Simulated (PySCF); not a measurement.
# Run report: BF, NMR shielding calculation

BF (Boron monofluoride), computed with GIAO WP04/pcSseg-2 NMR shielding, non-relativistic, IEF-PCM chloroform (PySCF 2.14.0).

The geometry comes from this level: PBE0-D3(BJ)/def2-TZVP.

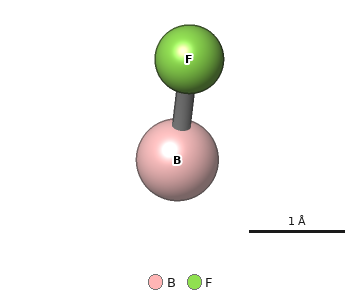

Figure 1. The structure as given in the input (ball-and-stick view, seen at an oblique angle). Bond lengths as drawn: B–F 1.26 Å.

**The input**
```
{"job": {"kind": "nmr", "xc": "WP04", "basis": "pcSseg-2", "pop": false, "solvent": "chloroform"}, "charge": 0, "multiplicity": 1}
B      0.640087    -0.028166     0.000980
F     -0.622597    -0.000654    -0.013100
```

The first line tells a small driver script what to run in PySCF; the rest is the geometry in Å.

Run on 1 CPU thread, shared host.

Launched with:
```bash
OMP_NUM_THREADS=1 python <driver script> task.json out
```

**Log**
```
coarse grid: 2176 points
cycle   1  E = -126.9846198890  dE =  1.486e-01  |g| = 7.147e-01  |ddm| = 7.833e-01
cycle   2  E = -126.7505031794  dE =  2.341e-01  |g| = 1.412e+00  |ddm| = 6.051e-01
cycle   3  E = -127.0533670633  dE = -3.029e-01  |g| = 6.502e-02  |ddm| = 4.350e-01
cycle   4  E = -127.0542942356  dE = -9.272e-04  |g| = 1.170e-02  |ddm| = 5.178e-02
cycle   5  E = -127.0543301028  dE = -3.587e-05  |g| = 1.707e-03  |ddm| = 1.240e-02
cycle   6  E = -127.0543305281  dE = -4.253e-07  |g| = 2.067e-04  |ddm| = 7.979e-04
final grid: 22816 points
cycle   7  E = -127.0563941314  dE = -1.123e-04  |g| = 3.074e-03  |ddm| = 1.817e-02
cycle   8  E = -127.0563931800  dE =  9.514e-07  |g| = 3.912e-03  |ddm| = 2.406e-03
cycle   9  E = -127.0563953455  dE = -2.165e-06  |g| = 8.295e-04  |ddm| = 1.400e-03
cycle  10  E = -127.0563954359  dE = -9.042e-08  |g| = 5.719e-05  |ddm| = 2.415e-04
cycle  11  E = -127.0563954363  dE = -3.771e-10  |g| = 3.364e-06  |ddm| = 2.852e-05
```

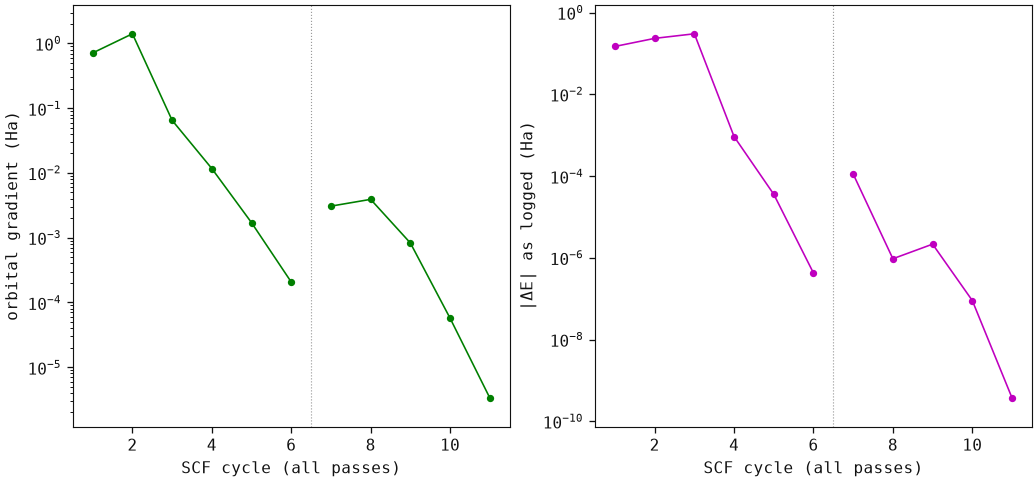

Figure 2. Convergence of the self-consistent field: orbital gradient and size of the energy change against the SCF cycle. The dotted line marks the change from a coarse to the final integration grid. The first 6 cycles use a coarse grid, the final grid takes over at cycle 7, and the field converges after 11 cycles in all.

```
converged SCF energy = -127.0563954363

GIAO shielding tensors (ppm)
atom      isotropic    diamagn.    paramagn.     s11        s22        s33       span
  0 B       62.842     200.717    -137.875    -11.079    -11.079    210.684    221.764
  1 F      111.561     470.474    -358.913    -75.939    -75.939    486.562    562.500
```

**Results in brief**

- outcome: converged
- total energy: −127.056395 hartree
- HOMO: −9.11 eV
- LUMO: −2.98 eV
- dipole moment: 0.94 D
- isotropic shielding, B: 62.8 ppm
- isotropic shielding, F: 111.6 ppm
- wall time: 0.64 s
- peak memory: 0.31 GiB

Hardware: one thread of Arm Neoverse V2. The machine was shared with other jobs.
